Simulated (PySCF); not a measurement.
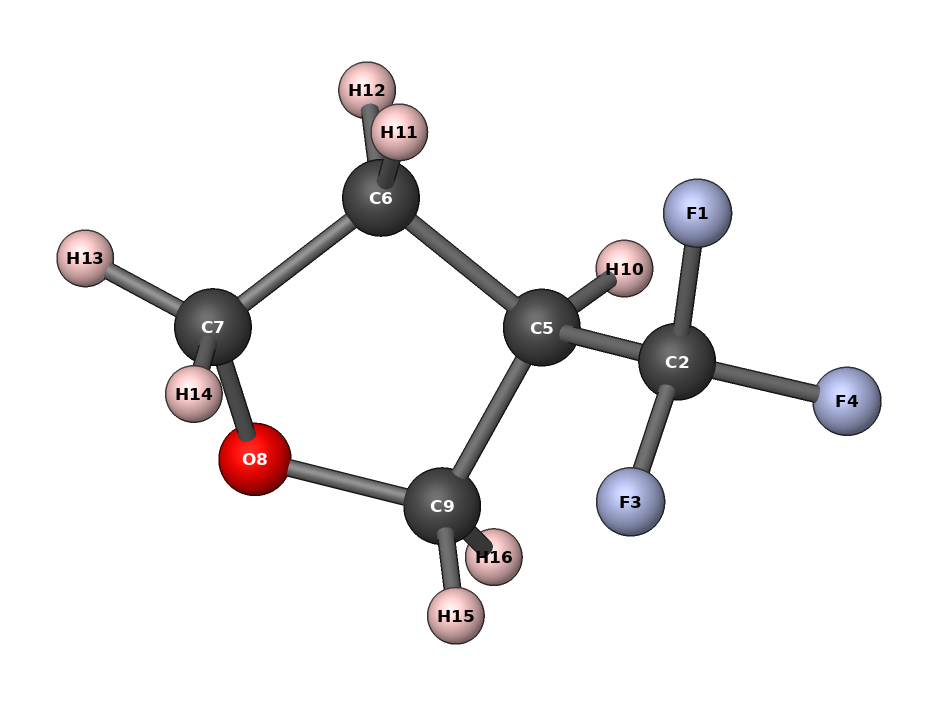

The questions are on isotropic NMR shieldings of the C atoms. Geometry: an image of a reaction path computed with GFN2-xTB, not a minimum. Properties computed with GIAO PBE0/pcSseg-1 NMR shielding, non-relativistic, gas phase (PySCF 2.14.0).

Give the isotropic NMR shieldings of the C atoms atom by atom.

| atom | σ (ppm) |
| --- | --- |
| C2 | 50.7 |
| C5 | 138.7 |
| C6 | 154.4 |
| C7 | 115.3 |
| C9 | 115.1 |

The PBE0/pcSseg-1 NMR shielding run behind this (16 atoms in its input) took 65 s (wall time) on one thread of Intel Xeon at 2.5 GHz, with a peak memory of 0.86 GiB. The host was shared with other jobs.
